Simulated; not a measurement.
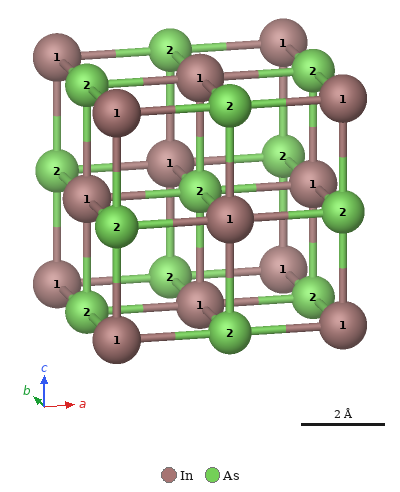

The input geometry (ball-and-stick view of the cell 4 times as large as that of the calculation, set on its symmetry axes, seen slightly off an axis; atoms are numbered from 1 in the order of the input).

## Single-point calculation of InAs

System: InAs (Fm-3m, 2 atoms in the cell).
Method: DFT, PBE, plane waves, PAW, no spin polarisation.

The structure was built on a prototype by a generator. The run did not end well. The geometry comes from this level: r2SCAN. Figures and captions count atoms from 1; the log counts them from 0 in places.

The input
```yaml
crystal:
  lattice:
    - [0.0, 2.8414337288, 2.8414337288]
    - [2.8414337288, 0.0, 2.8414337288]
    - [2.8414337288, 2.8414337288, 0.0]
  atoms:
    - { symbol: In, position: [0.0, 0.0, 0.0] }
    - { symbol: As, position: [0.5, 0.5, 0.5] }
kpoints:
  mp_grid: { grid: [6, 6, 6] }
hamiltonian:
  xc: pbe
scf:
  occupations: { method: fermi_dirac, width: 0.02 }
  n_extra_bands: 4
  max_iter: 1
output:
  forces: true
  stress: true
  eigenvalues: true
```

Run on 4 threads of Arm Neoverse N1, 16 GiB of memory available, shared host.

Command:
```bash
dft run input.yaml --threads 4 --pin off --max-ram 3686MiB --backend cpu --events-out ev --progress --plain --runs-dir out
```

Log
```
scf.n_extra_bands = 4 over 14 filled bands (N_el = 28.0): the run solves 18 bands
Engine: dft, aarch64-unknown-linux-gnu
Pseudopotentials: kind: paw
Pseudopotential: In, paw, valence charge 13, recommended cutoff 420 eV (normal), In.paw
Pseudopotential: As, paw, valence charge 15, recommended cutoff 420 eV (normal), As.paw
Functional definition: PBE
  parameter kappa = 0.804
  parameter beta = 0.06672455060314922
  exchange = pbe_x(kappa = kappa, mu = beta*pi^2/3)
  correlation = pbe_c(beta = beta)
Crystal: 2 atoms, lattice volume = 45.882 Å³
Basis set: ecut = 420 eV, 893 PW (Γ), exchange–correlation on 54×54×54 points (8 copies of the dense FFT grid, shifted against one another)
Bands: 18, of which v1, the nominal top of the filled ones, is band 14 counted from 1 (13 counted from 0)
Symmetry: 48 space group operations
Space group: Fm-3m (ITA 225), of the structure as read, at distance tolerance 3.6e-5 Å
k-points: 16 of 216
Non-local potential: In, projectors of the file, l = 0: 2, l = 1: 2, l = 2: 2, l = 3: 2
Non-local potential: As, projectors of the file, l = 0: 2, l = 1: 2, l = 2: 3, l = 3: 1
PAW form: soft (Blöchl's): semilocal exchange-correlation on the pseudo side does not see the compensation charge
PAW one-centre angular grid: In, 590 points (default); XC on 64 Gauss nodes
PAW one-centre angular grid: As, 590 points (default); XC on 64 Gauss nodes
Initial density: superposition of atomic densities (neutral atoms: chi_scale 0, normalization atom), corrected by the library's trained network
Initial wavefunctions: pseudopotential atomic-orbital guess
Functional: x = pbe(κ = 0.804, μ = 0.2195149727645171), c = pbe(β = 0.06672455060314922)
SCF iter   1: F=—  HF=-10454.082967 eV  |F-HF|=—  |Δ(HF+E_count)|=         —  Δρ=2.53e-3  dr2=6.07e-3  ethr=1.77e-3  ⟨swp⟩=4.4  Hψ=2849  notcnv=0
preconditioner: auto → none  [insulator: Δε(μ)=0.054 eV  Ē_g=14.855 eV  σ=0.020 eV  W_gap=0.56  n_scr=14 (ndim 8)  ℏωp=23.3 eV  f_vac=0.000  D(μ)=2.82/eV (n_scr^D=26)  ε∞_Penn≈3.5]
Error: did not converge after 1 iterations: dr2 = 6.07e-3 (threshold 1.00e-7), under the density mixer `msr1`, which `scf.mixing.algorithm: auto` chose by the deck's other keys (type `scf.mixing.algorithm: msr1` to keep it); raise `scf.max_iter`, which need not help a stalled SCF, or adjust the mixing (`scf.mixing`) or, under a smearing, its width (`scf.occupations.width`, in either direction: another width is another result); this SCF holds its density and magnetisation to the symmetry operations that it keeps, and cannot end on a state that breaks one of them: if the state sought breaks one, re-run with `crystal.symmetry.detect: false`, without `crystal.symmetry.time_reversal: true`, on a non-collinear deck whose state breaks time reversal, with `crystal.symmetry.time_reversal: false` beside it (there exact exchange or a DFT+U term alone can polarise the run; a magnetic state wants starting moments), where the deck allows it (that run may end on another state, and need not converge either); this run sums exchange and correlation on more points than the dense box has (`basis.xc_grid`), where a deck that converges on the dense box may not converge: try another level (where the key is left out runs that use forces, runs that use the stress, dielectric runs by a finite field, finite-displacement phonons, runs of phonons.displacement_patterns under a GGA or a meta-GGA, phonons by method: dfpt, dielectric runs by the response, runs on support functions, runs on PAW files under a meta-GGA or a hybrid on one, runs at kind: all_electron or under a hybrid on a GGA, runs under a text's formulas of a gradient, and runs on PAW files that evaluate rPW86 or Becke's exchange or LYP's correlation can take a finer level, which can go by the root key accuracy; a number is taken as typed), or, where it is served, `1`, the dense box, on which forces and the stress change with where the atoms sit on the grid; a lower level also moves a field's Born charges, by the response (dielectric, § Limitations, in the input reference) or by a finite field; under a meta-GGA, try another mixer (`scf.mixing.algorithm: anderson` or `broyden`); mind that the stability of the state on which such a run converges can go unchecked at the default of `scf.lower_state_search`; see `basis.xc_grid`, Limitations — the other mixer that `auto` picks from is left to try (`scf.mixing.algorithm: broyden`); it can need more iterations, either can converge an SCF that the other leaves open, and the two can end on different states; the input reference at `scf.mixing.algorithm` says more, and from which start to try it
```

What the run reported

| quantity | value |
| --- | --- |
| outcome | not converged |
| space group (tolerance 0.01 Å) | Fm-3m (225) |
| peak memory | 0.28 GiB |

What went wrong

Some settings of this run were drawn to be unusual or wrong. The run did not converge. Its last values are not results.

The run behind this (2 atoms in its input, one SCF iteration) lasted 0.37 s of wall time on 4 threads of Arm Neoverse N1. The machine was shared with other jobs. The program was a development build.
